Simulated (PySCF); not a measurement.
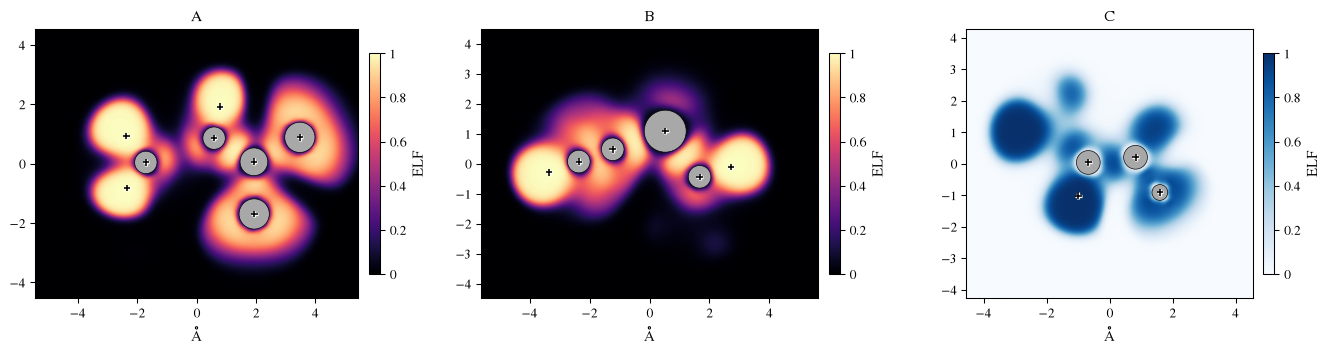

The electron localisation function of 3 systems, each on a plane through atoms (crosses mark nuclei in the plane; grey discs cover the cores).

These are results of PBE0/pcSseg-1, SCF density, gas phase, non-relativistic (PySCF 2.14.0), not measurements.

System 1: C$_{4}$H$_{8}$Si (SMILES C#C[SiH2]CC), the plane of atoms C2, Si3 and C4. Geometry: GFN2-xTB.

```xyz
13

C     2.5131    1.4039   -0.3363
C     1.8080    0.4305   -0.3720
Si    0.7009   -1.0530   -0.4167
C    -0.8437   -0.6644    0.6293
C    -1.6067    0.5579    0.1312
H     3.1346    2.2530   -0.3046
H     1.4241   -2.1959    0.1554
H     0.3258   -1.3049   -1.8143
H    -0.5529   -0.5018    1.6690
H    -1.5126   -1.5278    0.6296
H    -2.4818    0.7519    0.7503
H    -1.9427    0.4106   -0.8934
H    -0.9704    1.4405    0.1549
```

System 2: C$_{4}$H$_{10}$BCl$_{2}$NSi, the plane of atoms C5, B6 and Cl7. Geometry: PBE0-D3(BJ)/def2-SVP.

```
atom    x (Å)    y (Å)    z (Å)
  Si   0.3379   0.4192  -1.8345
   N  -0.8484  -0.6907  -1.2365
   C  -0.9268  -1.2189   0.1056
   C  -2.4310  -1.2087   0.4112
   C  -3.1162  -1.3518  -0.9666
   B  -4.0984  -0.2102  -1.3695
  Cl  -3.7382   1.4680  -0.9944
  Cl  -5.5382  -0.5413  -2.3187
   C  -1.9252  -1.2693  -1.9888
   H  -0.2826   1.1761  -2.9638
   H   0.7285   1.3314  -0.7165
   H   1.5977  -0.2120  -2.3530
   H  -0.5299  -2.2537   0.1624
   H  -0.3417  -0.6063   0.8094
   H  -2.7252  -2.0136   1.1002
   H  -2.7012  -0.2529   0.8831
   H  -3.6160  -2.3253  -1.0740
   H  -1.6978  -2.2939  -2.3459
   H  -2.1453  -0.6667  -2.8872
```

System 3: C$_{6}$H$_{9}$F, the plane of atoms C2, C3 and F4. Geometry: PBE0-D3(BJ)/def2-SVP.

```yaml
atoms:
  - { symbol: C, position_ang: [2.1236, 0.7964, 0.0149] }
  - { symbol: C, position_ang: [1.1493, -0.3207, 0.2755] }
  - { symbol: C, position_ang: [0.5586, -1.1210, -0.8570] }
  - { symbol: F, position_ang: [0.3893, -2.4578, -0.6844] }
  - { symbol: C, position_ang: [-0.2906, -0.2029, -0.0913] }
  - { symbol: C, position_ang: [-1.5995, -0.2812, 0.5853] }
  - { symbol: C, position_ang: [-1.2864, 0.8560, -0.3655] }
  - { symbol: H, position_ang: [3.1547, 0.4185, -0.0670] }
  - { symbol: H, position_ang: [1.8786, 1.3238, -0.9196] }
  - { symbol: H, position_ang: [2.1010, 1.5403, 0.8268] }
  - { symbol: H, position_ang: [1.3382, -0.9244, 1.1718] }
  - { symbol: H, position_ang: [0.8436, -0.8775, -1.8880] }
  - { symbol: H, position_ang: [-2.2977, -1.0533, 0.2487] }
  - { symbol: H, position_ang: [-1.6463, -0.0590, 1.6556] }
  - { symbol: H, position_ang: [-1.1106, 1.8460, 0.0670] }
  - { symbol: H, position_ang: [-1.7850, 0.8659, -1.3394] }
```

Match each panel to its system.

Answer. Panel A is system 2, C$_{4}$H$_{10}$BCl$_{2}$NSi: the plane holds C, B, Cl and H. C–B (1.56 Å): the ELF peaks at about 1 between the atoms, as expected for localised, covalent bonding. Panel B is system 1, C$_{4}$H$_{8}$Si: the plane holds C, Si and H. C–C (1.20 Å): the ELF peaks at about 0.85 between the atoms: a multiple bond. Panel C is system 3, C$_{6}$H$_{9}$F: the plane holds C, F and H. C–F (1.36 Å): the ELF peaks at about 0.85 between the atoms; a shared but strongly polarised pair.

Run times: 3 timed runs behind this (PBE0/pcSseg-1 NMR shielding; inputs of 13 to 19 atoms) took 15 to 58 s of wall time each, on one thread of Arm Neoverse V1 or Arm Neoverse V2. The hosts were shared with other jobs, which can slow a run.
